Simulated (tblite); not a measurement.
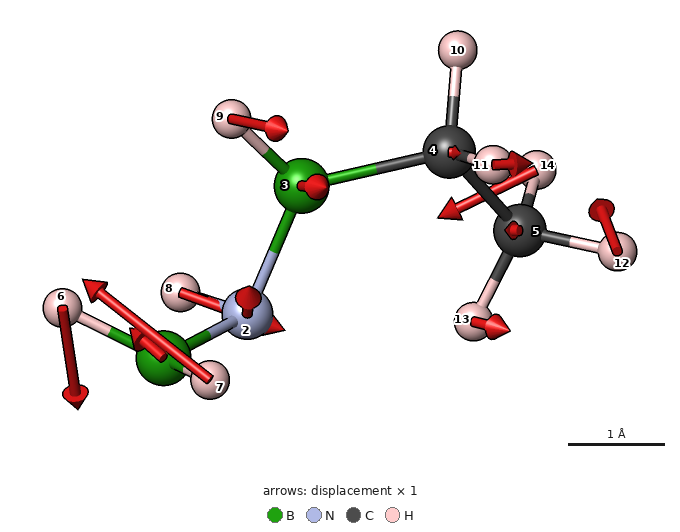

A relaxation of C₂H₉B₂N. The starting structure is drawn; red arrows show the displacements, at their true length. The two geometries are superimposed by the best rigid fit.

The picture is a ball-and-stick view, seen from a free direction.

Level of theory: GFN2-xTB geometry optimisation, gas phase (tblite). 

> What did the optimiser do to the structure, and how much energy did it gain?

An H atom moves most after the best rigid fit: 1.77 Å. Largest moves by element: H 1.77 Å, B 0.66 Å, N 0.55 Å, C 0.21 Å. Near-neighbour distances that change, for instance: B–N 1.542 → 1.406 Å, B–N 1.513 → 1.412 Å, H–N 1.069 → 1.012 Å, C–H 1.125 → 1.089 Å. Among the angles between lasting bonds that change: B–N–B 106.2° → 128.7°, B–N–H 104.2° → 116.0°, B–N–H 104.6° → 115.4°. Among other motions, groups turn about C–C by about 40°. The energy falls by 2.205 eV in 114 geometry steps. Cost: 0.79 s on 1 thread of Arm Neoverse N1, with other jobs on the host.
